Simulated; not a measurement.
Sr8BiTi7O24: single-point calculation (part 1 of 2)

Sr8BiTi7O24 (defect cell, 40 atoms in the cell), computed with DFT, r2SCAN, PAW, plane waves.

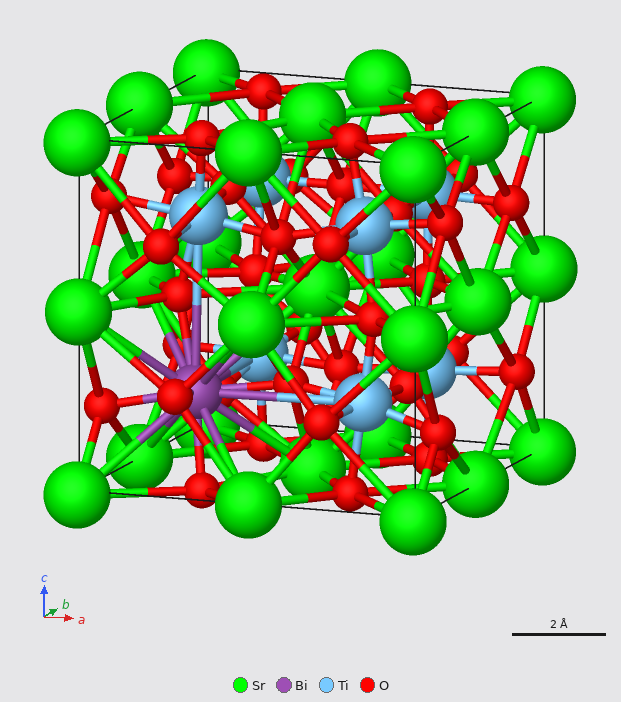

The structure (ball-and-stick view of the cell of the calculation, seen slightly off an axis). An atom can appear more than once, as a periodic image.

Input
```yaml
crystal:
  lattice:
    - [7.782821, 0.000000, 0.000000]
    - [0.000000, 7.782821, 0.000000]
    - [0.000000, 0.000000, 7.782821]
  atoms:
    - { symbol: Sr, position: [0.998051, 0.989886, 0.989251] }
    - { symbol: Sr, position: [0.999336, 0.997825, 0.507273] }
    - { symbol: Sr, position: [0.986470, 0.502970, 0.993097] }
    - { symbol: Sr, position: [0.989936, 0.512488, 0.509936] }
    - { symbol: Sr, position: [0.510293, 0.983925, 0.001131] }
    - { symbol: Sr, position: [0.515528, 0.993464, 0.511688] }
    - { symbol: Sr, position: [0.501545, 0.502395, 0.002238] }
    - { symbol: Sr, position: [0.509342, 0.511555, 0.513712] }
    - { symbol: Bi, position: [0.249407, 0.249913, 0.250295], spin: 0.143 }
    - { symbol: Ti, position: [0.257251, 0.254986, 0.749541] }
    - { symbol: Ti, position: [0.248131, 0.748268, 0.258227] }
    - { symbol: Ti, position: [0.252533, 0.755128, 0.755994] }
    - { symbol: Ti, position: [0.750777, 0.244447, 0.258698] }
    - { symbol: Ti, position: [0.753697, 0.250271, 0.759542] }
    - { symbol: Ti, position: [0.750275, 0.744944, 0.251790] }
    - { symbol: Ti, position: [0.752259, 0.750650, 0.752059] }
    - { symbol: O, position: [0.288039, 0.201444, 0.982665], spin: 0.143 }
    - { symbol: O, position: [0.191508, 0.276602, 0.516164], spin: 0.143 }
    - { symbol: O, position: [0.247131, 0.783951, 0.996279] }
    - { symbol: O, position: [0.253450, 0.709055, 0.499749] }
    - { symbol: O, position: [0.708576, 0.255471, 0.995599] }
    - { symbol: O, position: [0.784009, 0.241291, 0.499134] }
    - { symbol: O, position: [0.757086, 0.744858, 0.000312] }
    - { symbol: O, position: [0.745573, 0.754833, 0.502640] }
    - { symbol: O, position: [0.982306, 0.223383, 0.195016], spin: 0.143 }
    - { symbol: O, position: [0.993798, 0.248341, 0.786713] }
    - { symbol: O, position: [0.001606, 0.782302, 0.258638] }
    - { symbol: O, position: [0.998997, 0.745987, 0.744890] }
    - { symbol: O, position: [0.516225, 0.298225, 0.284135], spin: 0.143 }
    - { symbol: O, position: [0.497784, 0.248613, 0.708218] }
    - { symbol: O, position: [0.504593, 0.721666, 0.244207] }
    - { symbol: O, position: [0.501166, 0.749983, 0.755675] }
    - { symbol: O, position: [0.291575, 0.983852, 0.291617], spin: 0.143 }
    - { symbol: O, position: [0.246650, 0.993317, 0.712912] }
    - { symbol: O, position: [0.222100, 0.516010, 0.197166], spin: 0.143 }
    - { symbol: O, position: [0.253075, 0.496740, 0.783186] }
    - { symbol: O, position: [0.720964, 0.000643, 0.248222] }
    - { symbol: O, position: [0.750081, 0.997641, 0.756846] }
    - { symbol: O, position: [0.784138, 0.504659, 0.256634] }
    - { symbol: O, position: [0.747110, 0.499814, 0.744479] }
  symmetry: { detect: false }
kpoints:
  mp_grid: { grid: [1, 1, 1], shift: [0.25, 0.25, 0.25] }
hamiltonian:
  xc: r2scan
magnetization:
  spin_polarized: true
scf:
  occupations: { method: fermi_dirac, width: 0.01 }
output:
  forces: true
  eigenvalues: true
  populations: true
  eigenstates: { kpoints: [[0.25, 0.25, 0.25]], e_range: [-6.0, 6.0], localisation: true }
```

Run as:
```bash
dft run in.yaml --threads 4 --pin off --max-ram 42750MiB --runs-dir r --events-out ev --progress --plain
```

Output
```
Pseudopotentials: kind: paw
Functional definition: r2SCAN
  parameter k0 = 0.174
  parameter k1 = 0.065
  parameter a1 = 4.9479
  exchange = r2scan_x(k0 = k0, k1 = k1, a1 = a1)
  correlation = r2scan_c
Crystal: 40 atoms, lattice volume = 471.423 Å³
Basis set: ecut = 500 eV, 11981 PW (Γ), exchange–correlation on 240×240×240 points (64 copies of the dense FFT grid, shifted against one another)
Bands: 203, of which v1, the nominal top of the filled ones, is band 162 counted from 1 (161 counted from 0)
Symmetry: 1 space group operations
k-points: 1
Non-local potential: Sr, projectors of the file, l = 0: 3, l = 1: 2, l = 2: 2
Non-local potential: Bi, projectors of the file, l = 0: 2, l = 1: 2, l = 2: 2, l = 3: 2
Non-local potential: Ti, projectors of the file, l = 0: 3, l = 1: 2, l = 2: 3, l = 3: 1
Non-local potential: O, projectors of the file, l = 0: 2, l = 1: 2, l = 2: 1
PAW form: soft (Blöchl's): semilocal exchange-correlation on the pseudo side does not see the compensation charge
PAW frozen core: Sr, regenerated for the run's functional (the file was generated under x = pbe(κ = 0.804, μ = 0.2195149727645171), c = pbe(β = 0.06672455060314922))
PAW frozen core: Bi, regenerated for the run's functional (the file was generated under x = pbe(κ = 0.804, μ = 0.2195149727645171), c = pbe(β = 0.06672455060314922))
PAW frozen core: Ti, regenerated for the run's functional (the file was generated under x = pbe(κ = 0.804, μ = 0.2195149727645171), c = pbe(β = 0.06672455060314922))
PAW frozen core: O, regenerated for the run's functional (the file was generated under x = pbe(κ = 0.804, μ = 0.2195149727645171), c = pbe(β = 0.06672455060314922))
PAW one-centre angular grid: Sr, 302 points (default); XC on 160 Gauss nodes
PAW one-centre angular grid: Bi, 590 points (default); XC on 160 Gauss nodes
PAW one-centre angular grid: Ti, 590 points (default); XC on 160 Gauss nodes
PAW one-centre angular grid: O, 302 points (default); XC on 160 Gauss nodes
Initial density: superposition of atomic densities (chi_scale 0.1, normalization cell, long waves kept (reshape's long-wave potential 0.10 eV rms))
Starting moments: Σ|m| = 1.001 μB on 7 of 40 sites
Initial wavefunctions: pseudopotential atomic-orbital guess
Functional: x = r2scan, c = r2scan; τ floored in thin density (d = 2e-4 eV/Å³)
SCF iter   1: F=—  HF=-72085.309748 eV  |F-HF|=—  |Δ(HF+E_count)|=         —  Δρ=3.24e-2 (↑3.24e-2 ↓2.93e-2)  dr2=3.15e1  dr2_τ=6.55e-1  dr2_m=6.22e-2  M=0.046 μB ∫|m|=0.358 μB  β_m=0.31  ethr=3.10e-3  ⟨swp⟩=6.0  Hψ=1816  notcnv=0  defer=34
Mixer restart at iter 1: flushing history
preconditioner: auto → Resta (q_TF=auto, 2.562 Å⁻¹)  ε∞=4.6  [insulator: Δε(μ)=1.358 eV  Ē_g=14.369 eV  σ=0.010 eV  W_gap=0.56  n_scr=146 (ndim 8)  ℏωp=27.1 eV  f_vac=0.000  D(μ)=62.42/eV (n_scr^D=924)  ε∞_Penn≈4.6]
spin=Collinear: Resta preconditioning applied to the charge; magnetization (m = ρ↑ − ρ↓) channel mixes plain (no charge-response kernel on spin).
SCF iter   2: F=—  HF=-72085.472428 eV  |F-HF|=—  |Δ(HF+E_count)|=   1.63e-1  Δρ=2.09e-2 (↑2.09e-2 ↓2.08e-2)  dr2=1.28e1  dr2_τ=7.83e-2  dr2_m=3.53e-2  M=0.322 μB ∫|m|=0.417 μB  β_m=1.00  ethr=3.10e-3  ⟨swp⟩=2.0  Hψ=623  notcnv=0  defer=70  κ⁻¹=1.0e0(r=1)
SCF iter   3: F=—  HF=-72090.040793 eV  |F-HF|=—  |Δ(HF+E_count)|=    4.57e0  Δρ=1.59e-2 (↑1.59e-2 ↓1.31e-2)  dr2=3.38e0  dr2_τ=4.41e-2  dr2_m=8.16e-2  M=0.994 μB ∫|m|=1.059 μB  β_m=0.37  ethr=3.10e-3  ⟨swp⟩=3.0  Hψ=644  notcnv=0  defer=63  κ⁻¹=1.3e-1(r=2)
SCF iter   4: F=—  HF=-72092.621631 eV  |F-HF|=—  |Δ(HF+E_count)|=    2.58e0  Δρ=1.10e-2 (↑1.10e-2 ↓9.44e-3)  dr2=1.67e0  dr2_τ=1.69e-2  dr2_m=4.09e-2  M=1.000 μB ∫|m|=1.089 μB  β_m=1.00  ethr=1.05e-3  ⟨swp⟩=2.0  Hψ=552  notcnv=0  defer=70  κ⁻¹=3.0e-2(r=3)
SCF iter   5: F=—  HF=-72094.891412 eV  |F-HF|=—  |Δ(HF+E_count)|=    2.27e0  Δρ=4.20e-3 (↑4.20e-3 ↓4.10e-3)  dr2=2.36e-1  dr2_τ=4.32e-3  dr2_m=1.27e-3  M=1.000 μB ∫|m|=1.143 μB  β_m=1.00  ethr=5.19e-4  ⟨swp⟩=3.0  Hψ=676  notcnv=0  defer=70  κ⁻¹=3.5e-3(r=4)
SCF iter   6: F=—  HF=-72094.901709 eV  |F-HF|=—  |Δ(HF+E_count)|=         —  Δρ=2.34e-3 (↑2.34e-3 ↓2.29e-3)  dr2=6.42e-2  dr2_τ=1.36e-3  dr2_m=1.28e-4  M=1.000 μB ∫|m|=1.137 μB  β_m=1.00  ethr=7.30e-5  ⟨swp⟩=3.0  Hψ=630  notcnv=0  defer=70
Mixer restart at iter 6: flushing history
SCF iter   7: F=—  HF=-72094.904873 eV  |F-HF|=—  |Δ(HF+E_count)|=   3.16e-3  Δρ=1.73e-3 (↑1.73e-3 ↓1.72e-3)  dr2=3.72e-2  dr2_τ=7.29e-4  dr2_m=6.17e-6  M=1.000 μB ∫|m|=1.134 μB  β_m=1.00  ethr=1.99e-5  ⟨swp⟩=2.0  Hψ=419  notcnv=0  defer=70  κ⁻¹=1.0e0(r=1)
SCF iter   8: F=—  HF=-72094.912594 eV  |F-HF|=—  |Δ(HF+E_count)|=   7.72e-3  Δρ=3.71e-4 (↑3.71e-4 ↓3.71e-4)  dr2=2.14e-3  dr2_τ=4.41e-5  dr2_m=2.07e-5  M=1.000 μB ∫|m|=1.131 μB  β_m=1.00  ethr=1.15e-5  ⟨swp⟩=2.0  Hψ=615  notcnv=0  defer=70  κ⁻¹=7.1e-3(r=2)
SCF iter   9: F=—  HF=-72094.913195 eV  |F-HF|=—  |Δ(HF+E_count)|=   6.01e-4  Δρ=1.75e-4 (↑1.74e-4 ↓1.75e-4)  dr2=3.64e-4  dr2_τ=1.18e-5  dr2_m=1.79e-6  M=1.000 μB ∫|m|=1.132 μB  β_m=1.00  ethr=6.64e-7  ⟨swp⟩=2.0  Hψ=590  notcnv=0  defer=70  κ⁻¹=2.3e-3(r=3)
SCF iter  10: F=—  HF=-72094.913307 eV  |F-HF|=—  |Δ(HF+E_count)|=   1.12e-4  Δρ=1.01e-4 (↑1.00e-4 ↓1.01e-4)  dr2=1.27e-4  dr2_τ=3.05e-6  dr2_m=2.05e-7  M=1.000 μB ∫|m|=1.132 μB  β_m=1.00  ethr=1.13e-7  ⟨swp⟩=2.0  Hψ=715  notcnv=0  defer=70  κ⁻¹=1.1e-3(r=4)
SCF iter  11: F=—  HF=-72094.913352 eV  |F-HF|=—  |Δ(HF+E_count)|=   4.49e-5  Δρ=3.80e-5 (↑3.80e-5 ↓3.69e-5)  dr2=2.33e-5  dr2_τ=4.40e-7  dr2_m=8.57e-8  M=1.000 μB ∫|m|=1.132 μB  β_m=1.00  ethr=3.93e-8  ⟨swp⟩=2.5  Hψ=640  notcnv=0  defer=70  κ⁻¹=3.5e-4(r=5)
SCF iter  12: F=—  HF=-72094.913360 eV  |F-HF|=—  |Δ(HF+E_count)|=   7.97e-6  Δρ=1.41e-5 (↑1.41e-5 ↓1.25e-5)  dr2=2.45e-6  dr2_τ=5.22e-8  dr2_m=1.99e-8  M=1.000 μB ∫|m|=1.132 μB  β_m=1.00  ethr=7.21e-9  ⟨swp⟩=2.0  Hψ=578  notcnv=0  defer=70  κ⁻¹=4.4e-5(r=6)
SCF iter  13: F=—  HF=-72094.913361 eV  |F-HF|=—  |Δ(HF+E_count)|=   7.90e-7  Δρ=8.23e-6 (↑7.95e-6 ↓8.23e-6)  dr2=8.28e-7  dr2_τ=1.72e-8  dr2_m=1.27e-9  M=1.000 μB ∫|m|=1.132 μB  β_m=1.00  ethr=7.58e-10  ⟨swp⟩=2.0  Hψ=623  notcnv=0  defer=70  κ⁻¹=5.4e-6(r=7)
SCF iter  14: F=—  HF=-72094.913361 eV  |F-HF|=—  |Δ(HF+E_count)|=   7.72e-7  Δρ=2.93e-6 (↑2.90e-6 ↓2.93e-6)  dr2=1.23e-7  dr2_τ=2.47e-9  dr2_m=1.04e-9  M=1.000 μB ∫|m|=1.132 μB  β_m=1.00  ethr=2.56e-10  ⟨swp⟩=2.0  Hψ=593  notcnv=0  defer=70  κ⁻¹=1.1e-6(r=8)
SCF iter  15: F=-72094.913361 eV  HF=-72094.913361 eV  |F-HF|=4.45e-9  |Δ(HF+E_count)|=   7.35e-8  Δρ=1.34e-6 (↑1.24e-6 ↓1.34e-6)  dr2=1.83e-8  dr2_τ=4.37e-10  dr2_m=1.00e-10  M=1.000 μB ∫|m|=1.132 μB  ethr=3.10e-11  ⟨swp⟩=14.0  Hψ=2418  notcnv=0
SCF 1 converged in 15 iterations: F = -72094.913361 eV  dr2 = 1.83e-8
  greatest PAW one-centre occupation: 1.000 electrons in one spin orbital (limit 2), on the Ti atom at site 10 (counted from 0), in its partial waves of l = 1
```

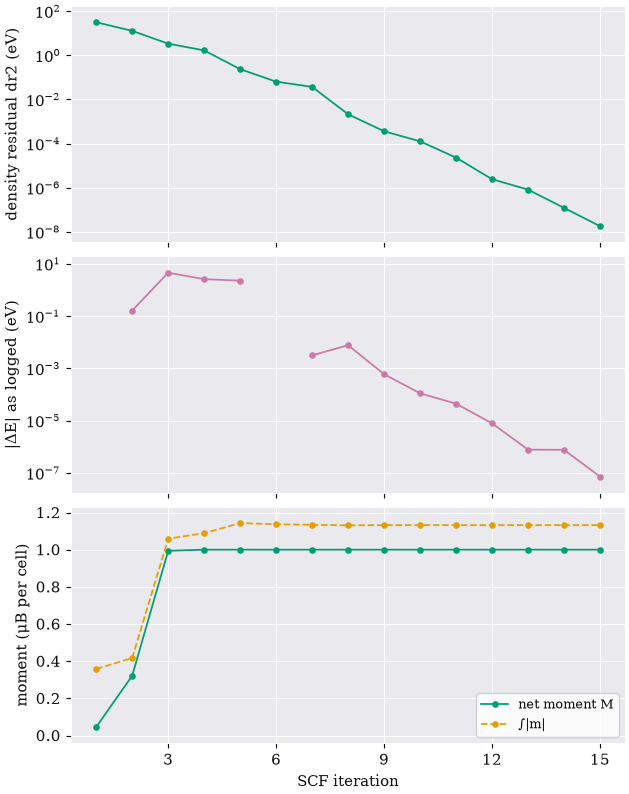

Convergence of the self-consistent field: density residual dr2, size of the energy change and magnetic moment against the SCF iteration. The residual falls at every step. The net moment goes from 0.0 to 1.0 μB per cell.

```
this state was not tested for a lower state beside it, because the mixer in use, unlike msr1, does not test its closes by its own steps (another_mixer; see scf.mixing.algorithm and scf.lower_state_search)
NSCF: frozen V_eff on 1 k-points
SCF converged after 15 iterations
Magnetization: 1.0000 μB (162.0000 up, 161.0000 down)
Absolute magnetization: 1.1243 μB (∫|ρ↑−ρ↓|, with the PAW one-centre terms)
Spin contamination: 0.0020 ħ² per cell (⟨S²⟩ above its minimum at these occupations)
Per-site moments (μB) at R_I (Å): [(-0.00022036345952694254, 1.0004340756462733), (-0.0004434494500465025, 1.0326954898382323), (-0.0003537250963327249, 1.0016063347893887), (-0.0002718751848273889, 0.9963267513265835), (-0.0001940606115189697, 1.0001474238768402), (-0.0003793815742841923, 1.0084919700058435), (-0.0003519523841193775, 1.0347167370918928), (-0.00031041876630025667, 1.00636438998391
Free energy (F): -72094.913361 eV
Harris-Foulkes:  -72094.913361 eV  (|F-HF|=4.45e-9)
Internal energy: -72094.913361 eV  (E = F + TS)
E sigma→0 (E₀):  -72094.913361 eV
Fermi energy:    12.005350 eV
--- Per-component energies (eV) ---
  E_band       = -1653.301960
  E_kinetic    = 8481.570967
  E_local      = -19124.353795  (includes V_loc(G=0)·N_el)
  E_nonlocal   = 3333.517015
  E_hartree    = 6602.251448
  E_xc         = -3907.589991
  E_vxc        = -5106.970164  (∫ρ·V_xc dr)
  E_paw        = -43639.846541  (= ΣΔE_a)
  E_vpaw       = -2755.216898  (= ΣTr[D̂ρ^β])
  E_aug_tail   = 0.025441  (compensation charges beyond the density's cutoff)
  E_vtau       = 313.618075  (kinetic-family band-sum trace: ∫τ·v_τ [+ j·A + Jᵃ·Aᵃ] dr)
  E_ewald      = -23837.654378
  E_core_change = -2.833527  (= ΣΔE_core)
  E_smearing   = -0.000000  (= −TS)
  E_closure    = -0.000000  (closes the sum)
  Σ components = -72094.913361   (vs F -72094.913361, Δ=0.00e0)
```

The r2SCAN single point behind this (40 atoms in its input) took 48 s of wall time on 4 threads of AMD EPYC 7R13. The host was shared, so the time is rough. The program was a development build.
